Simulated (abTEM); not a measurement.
# High-resolution microscope picture of NiSe along [001]

NiSe (space group P6₃/mmc, No. 194), a = 3.729 Å and c = 5.187 Å. Simulated picture (abTEM, multislice) for a parallel beam of 200 keV electrons through 21 Å of crystal, with a spherical aberration of 10 µm and a 35 mrad aperture. Underfocus counts as positive. On the right, the intensity at the marked columns in five pictures at separate settings of the focus.

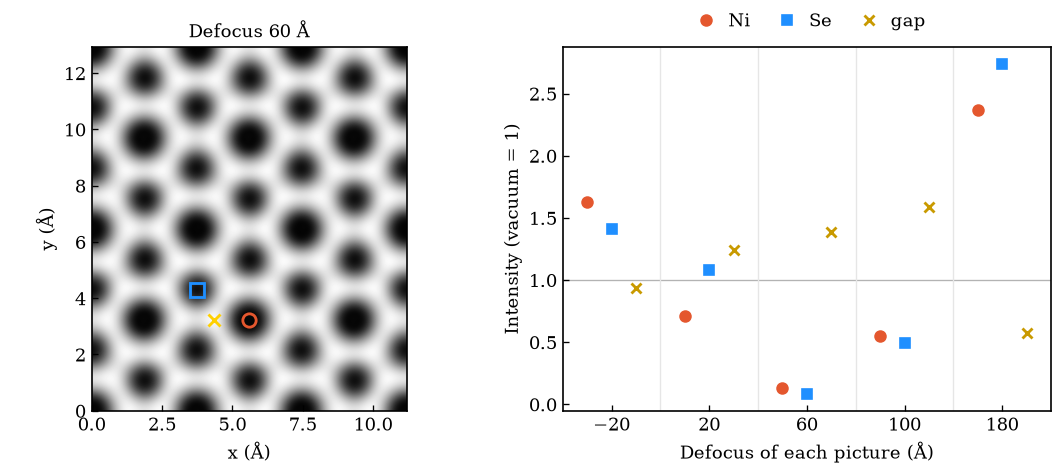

The Se column is dark at a defocus of 60 Å (0.08 of the vacuum level) and bright at 180 Å (2.74). So a spot's brightness alone doesn't tell whether an atom sits there. In the picture shown, the darkest of these places is the Se column (0.08) and the brightest the gap (1.39).

Cost of the run (abTEM, HRTEM image, NiSe): 7.4 s of wall time on 1 thread of Arm Neoverse N1, shared host.
